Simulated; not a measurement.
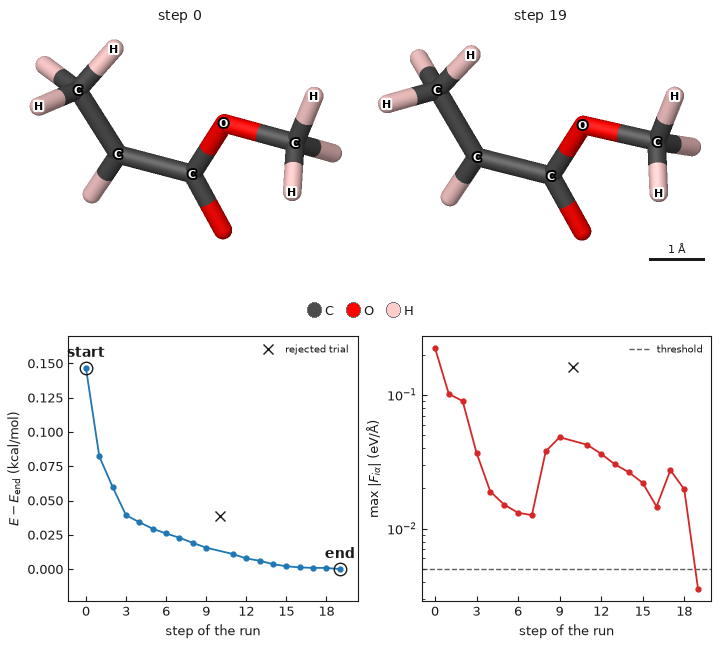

First and last geometry of a relaxation of C4H7O2 (multiplicity 2), with the history of the run. A stick model, seen from a free direction.



Level of theory: UKS PBE0-D4/def2-TZVP.

The input:
```yaml
crystal:
  periodic: [false, false, false]
  atoms:
    - {symbol: C, position_ang: [0.640396, 0.654027, 1.570295]}
    - {symbol: C, position_ang: [0.279222, -0.322052, 2.613747]}
    - {symbol: C, position_ang: [1.143212, 0.320608, 0.260919]}
    - {symbol: O, position_ang: [1.347487, 1.138482, -0.615025]}
    - {symbol: O, position_ang: [1.368668, -0.995919, 0.097121]}
    - {symbol: C, position_ang: [1.780878, -1.375043, -1.207038]}
    - {symbol: H, position_ang: [0.467007, 1.711608, 1.727310]}
    - {symbol: H, position_ang: [-0.810845, -0.460847, 2.641405]}
    - {symbol: H, position_ang: [0.570680, 0.034178, 3.606008]}
    - {symbol: H, position_ang: [0.731505, -1.295886, 2.430709]}
    - {symbol: H, position_ang: [1.950839, -2.449129, -1.166511]}
    - {symbol: H, position_ang: [1.000179, -1.142288, -1.933702]}
    - {symbol: H, position_ang: [2.696295, -0.854526, -1.492707]}
basis:
  gaussian: {orbitals: def2-TZVP}
magnetization: {spin_polarized: true, initial_magnetization: 1}
hamiltonian: {xc: pbe0, dispersion: d4}
relax: {f_tol: 0.005, max_steps: 200}
```

Did the run converge, and what did it change?

Answer. It converged. The largest move after the best rigid fit is that of H8, 0.32 Å. By element the largest moves are H 0.32 Å, C 0.09 Å, O 0.07 Å. The energy falls by 0.15 kcal/mol in 18 accepted moves (19 points after the start). Largest force component: 0.22 eV/Å at the start, 0.0035 eV/Å at the end. The line search rejected the trial step at point 10 of the run, counted from 0.

```json
{"step": "0", "E − E(0), kcal/mol": "0.00", "largest force component, eV/Å": "0.2249", "note": ""}
{"step": "1", "E − E(0), kcal/mol": "-0.06", "largest force component, eV/Å": "0.1017", "note": ""}
{"step": "2", "E − E(0), kcal/mol": "-0.09", "largest force component, eV/Å": "0.0900", "note": ""}
{"step": "3", "E − E(0), kcal/mol": "-0.11", "largest force component, eV/Å": "0.0370", "note": ""}
{"step": "4", "E − E(0), kcal/mol": "-0.11", "largest force component, eV/Å": "0.0189", "note": ""}
{"step": "5", "E − E(0), kcal/mol": "-0.12", "largest force component, eV/Å": "0.0151", "note": ""}
{"step": "6", "E − E(0), kcal/mol": "-0.12", "largest force component, eV/Å": "0.0132", "note": ""}
{"step": "7", "E − E(0), kcal/mol": "-0.12", "largest force component, eV/Å": "0.0126", "note": ""}
{"step": "8", "E − E(0), kcal/mol": "-0.13", "largest force component, eV/Å": "0.0379", "note": ""}
{"step": "9", "E − E(0), kcal/mol": "-0.13", "largest force component, eV/Å": "0.0483", "note": ""}
{"step": "10", "E − E(0), kcal/mol": "-0.11", "largest force component, eV/Å": "0.1607", "note": "rejected"}
{"step": "11", "E − E(0), kcal/mol": "-0.14", "largest force component, eV/Å": "0.0424", "note": ""}
{"step": "12", "E − E(0), kcal/mol": "-0.14", "largest force component, eV/Å": "0.0362", "note": ""}
{"step": "13", "E − E(0), kcal/mol": "-0.14", "largest force component, eV/Å": "0.0302", "note": ""}
{"step": "14", "E − E(0), kcal/mol": "-0.14", "largest force component, eV/Å": "0.0264", "note": ""}
{"step": "15", "E − E(0), kcal/mol": "-0.14", "largest force component, eV/Å": "0.0220", "note": ""}
{"step": "16", "E − E(0), kcal/mol": "-0.15", "largest force component, eV/Å": "0.0146", "note": ""}
{"step": "17", "E − E(0), kcal/mol": "-0.15", "largest force component, eV/Å": "0.0274", "note": ""}
{"step": "18", "E − E(0), kcal/mol": "-0.15", "largest force component, eV/Å": "0.0197", "note": ""}
{"step": "19", "E − E(0), kcal/mol": "-0.15", "largest force component, eV/Å": "0.0035", "note": ""}
```

Cost: the PBE0-D4/def2-TZVP relaxation behind this (13 atoms in its input) took 16 s (wall time) on one NVIDIA H100 GPU, with 11 threads (processor not recorded). The program was a development build.
